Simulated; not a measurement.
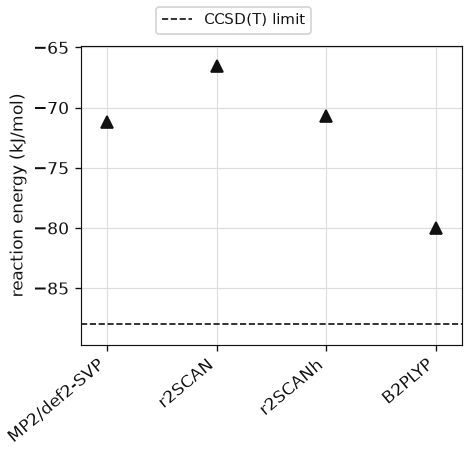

Electronic reaction energy of CH₃FOSSi (OC1(F)[SiH2]S1) + H₂ ([H][H]) → CH₄OSSi (OC1[SiH2]S1) + HF (F) (SMILES in brackets) at several levels (functionals in def2-TZVPP unless a basis is named), isolated molecules at PBE0-D4 triple-zeta geometries, minima by their frequencies, no zero-point or thermal terms. The line is frozen-core CCSD(T) at the basis limit (MP2 extrapolated from triple and quadruple zeta, plus CCSD(T) less MP2 in a smaller set). B2PLYP holds a correlation term that converges slowly with the basis, so part of the distance to the limit is basis error. No dispersion term is added to B2PLYP. The distance of MP2/def2-SVP to the limit includes basis error.

What do zero-point energy and temperature add?

Answer. Zero-point change 20.0 kJ/mol; at 298.15 K and 1 bar the CCSD(T) limit plus thermal terms gives an enthalpy of reaction of −70.0 and a free energy of −77.7 kJ/mol (harmonic PBE0-D4 modes, ideal gas).

Give the values.

Answer.
```
        level  kJ/mol  less CCSD(T) limit
 MP2/def2-SVP   −71.2                16.8
       r2SCAN   −66.6                21.4
      r2SCANh   −70.7                17.3
       B2PLYP   −80.0                 8.0
CCSD(T) limit   −88.0                 0.0
```
